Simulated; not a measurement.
TlSnBr$_{5}$

```yaml
crystal:
  lattice:
    - [5.11980, 0.00000, 0.00000]
    - [0.00000, 5.11980, 0.00000]
    - [0.00000, 0.00000, 7.49210]
  atoms:
    - { symbol: Tl, position: [0.00000, 0.00000, 0.50000] }
    - { symbol: Sn, position: [0.50000, 0.50000, 0.00000] }
    - { symbol: Br, position: [0.00000, 0.00000, 0.00000] }
    - { symbol: Br, position: [0.50000, 0.00000, 0.74193] }
    - { symbol: Br, position: [0.00000, 0.50000, 0.74193] }
    - { symbol: Br, position: [0.50000, 0.00000, 0.25807] }
    - { symbol: Br, position: [0.00000, 0.50000, 0.25807] }
```

Space group P4/mmm; a cell that goes back to a database of computed crystals (as listed there, or changed since), not necessarily the ambient phase; started from the SiSnPd5-123 prototype, which need not be the ambient phase.

Level of theory: DFT, PBEsol, plane waves, PAW.

Core electrons are frozen (PAW), and the valence fields are smoothed inside the atomic spheres.

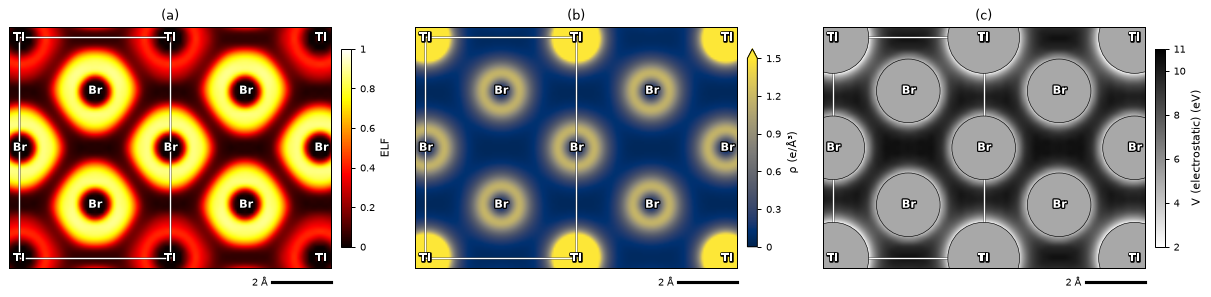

Figure 1. (a) ELF; (b) valence electron density; (c) electrostatic potential energy of an electron on the (010) plane of the conventional cell. Grey discs cover the atomic cores in the potential map.

### Describe what can be read from this map.

The section cuts through Tl and Br sites. Tl–Br (3.14 Å): the density is about 0.17 e/Å³ at the midpoint; the ELF is about 0.20 at the midpoint; no localised pair shows between them. Between the atoms the lowest density in this plane is 0.05 e/Å³. Outside the cores the potential energy rises away from the atoms and is highest about 1.8 Å from the nearest atoms; its zero is arbitrary.

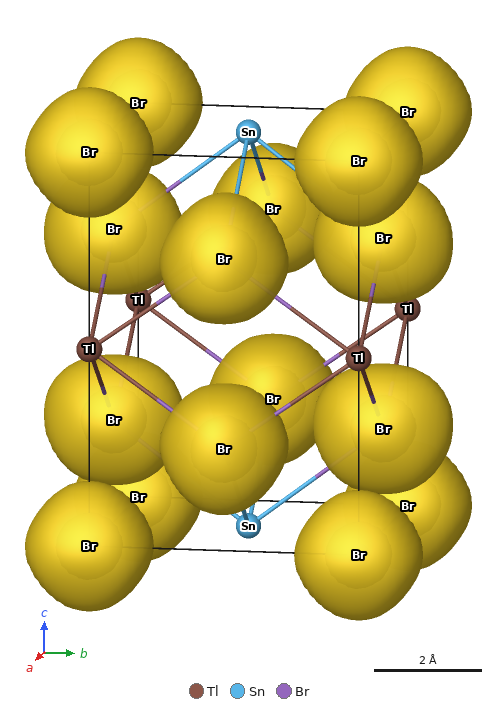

Figure 2. Isosurface of the ELF at 0.7 (yellow), seen slightly off an axis. Only the valence region is drawn (cores and ρ < 0.01 e/Å³ removed). Sticks mark near contacts.

### Identify the bonds, lone pairs and shells in this picture.

The surface consists of five regions wrapped around Br (the valence shell of each), counted in one cell of 7 atoms. Any copies at cell faces, edges or corners count once.


 Sn–Br (3.21 Å): the ELF is about 0.25 at the midpoint.

The PBEsol relaxation behind this (7 atoms in its input) needed 22 s of wall time on 4 threads of Arm Neoverse V1, with a peak memory of 0.66 GiB. Launch command: `dft run input.yaml --threads 4 --pin off --max-ram 4608MiB --backend cpu --events-out ev --progress --plain --runs-dir out`. The host was shared with other jobs. The program was a development build.
